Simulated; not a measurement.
# AsH6NSi (SMILES N[AsH][SiH3]): what the fields show

Input file:

```
crystal:
  periodic: [false, false, false]
  atoms:
    - { symbol: "N", position_ang: [-1.0763, 0.8957, -0.7905] }
    - { symbol: As, position_ang: [0.7529, 0.6599, -0.7804] }
    - { symbol: Si, position_ang: [0.5348, -1.0872, 0.7178] }
    - { symbol: H, position_ang: [-1.4535, 0.2349, -1.4506] }
    - { symbol: H, position_ang: [-1.2834, 1.8633, -1.2673] }
    - { symbol: H, position_ang: [0.9637, 1.7232, 0.3641] }
    - { symbol: H, position_ang: [1.922, -1.4107, 1.2782] }
    - { symbol: H, position_ang: [0.0523, -2.2493, 0.0406] }
    - { symbol: H, position_ang: [-0.324, -0.6761, 1.871] }
basis:
  gaussian: { orbitals: def2-SVP }
hamiltonian:
  xc: b3lyp
  dispersion: d4
relax:
  f_tol: 0.015
  max_steps: 40
output:
  orbitals: {}
```

Command:

```sh
dft run input.yaml --threads 1 --pin off --max-ram 2048MiB --backend cpu --events-out ev --progress --plain --runs-dir out
```

The fields are those of the relaxed geometry.

All numbers below come from RKS B3LYP-D4/def2-SVP.

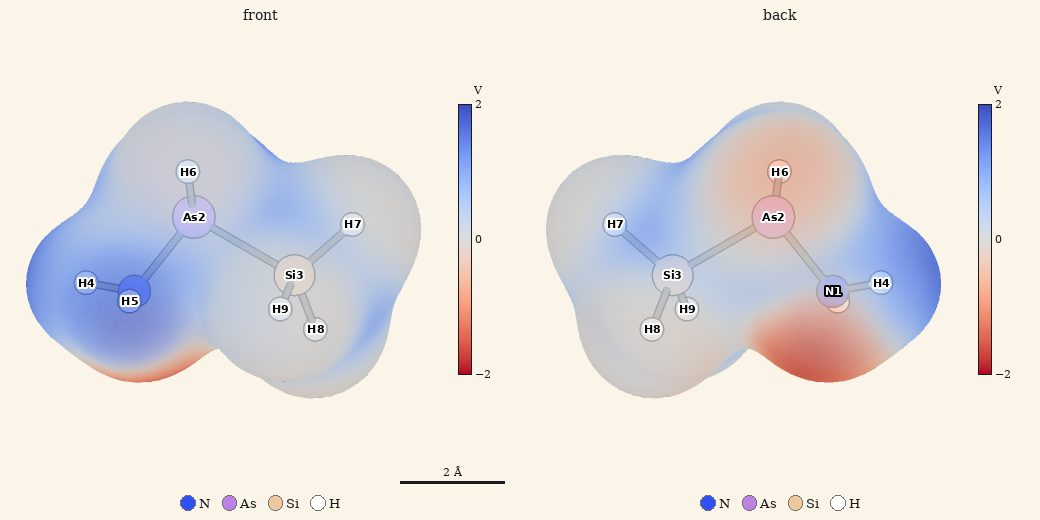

Figure 1. The electrostatic potential painted on the density surface at 0.002 e/bohr³, seen from the front and from behind; red is negative and blue positive.

**Where is the surface potential most negative and most positive?**

The most negative region (about −1.6 V) lies over N1, the most positive (about +1.5 V) over H4 and H5. N1 is a likely acceptor of a hydrogen bond.

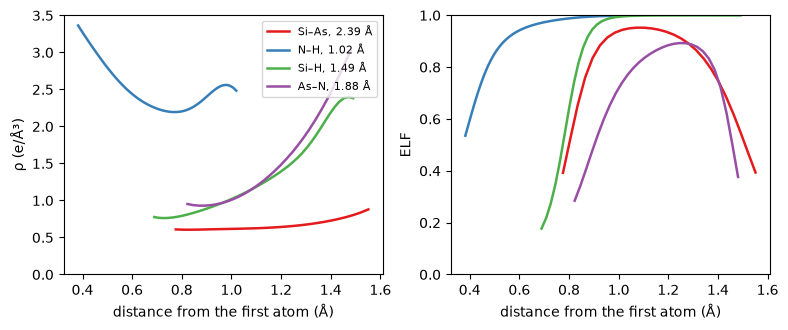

Figure 2. Electron density and electron localisation function along straight lines between neighbouring atoms. The curves leave out the atomic cores.

**Compare the contacts.**

Si–As (2.39 Å): the density is about 0.64 e/Å³ at the midpoint; the ELF peaks at about 0.95 between the atoms; a covalent bond.
N–H (1.02 Å): ρ at the midpoint is about 2.8 e/Å³; the ELF climbs to about 1 towards the hydrogen, as it does in any bond to H: an ordinary covalent bond to hydrogen.
Si–H (1.49 Å): the density is about 0.76 e/Å³ at the midpoint; the ELF climbs to about 1 towards the hydrogen.
As–N (1.88 Å): the density is about 0.95 e/Å³ at the midpoint; the ELF peaks at about 0.90 between the atoms, as expected for a shared but strongly polarised pair.

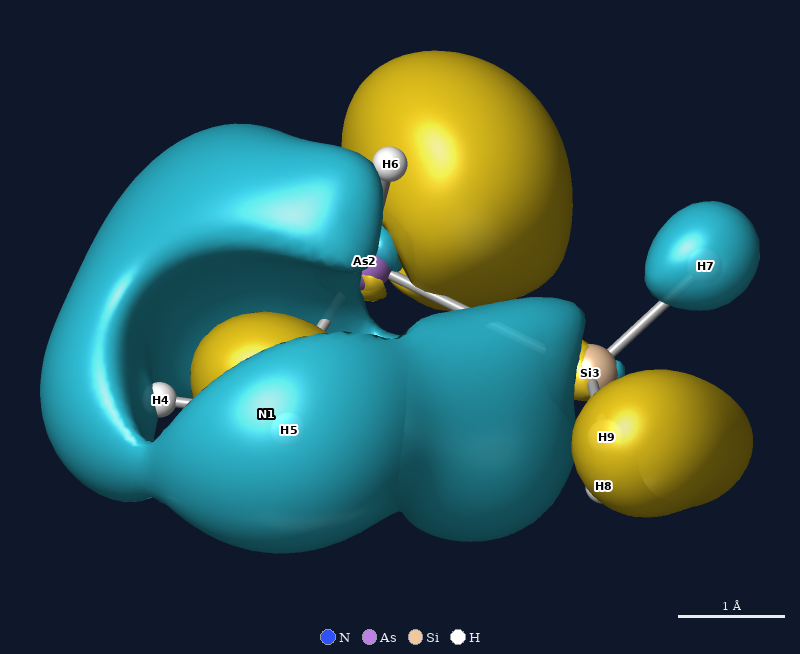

Figure 3. The LUMO at ±0.08 Å⁻³ᐟ² (yellow and cyan are the two phases), seen at a tilt.

**Where does this orbital lie, and at what energy?**

By Hirshfeld shares it lies mainly on As2 (about 45 %), Si3 (about 20 %), N1 (about 15 %), H4 (about 5 %) and H5 (about 5 %). Its energy is −0.24 eV.

Timing: the B3LYP-D4/def2-SVP relaxation behind this (9 atoms in its input) took 90 s (wall time) on one thread of Arm Neoverse V2, with a peak memory of 0.21 GiB. The host was shared with other jobs. The program was a development build.
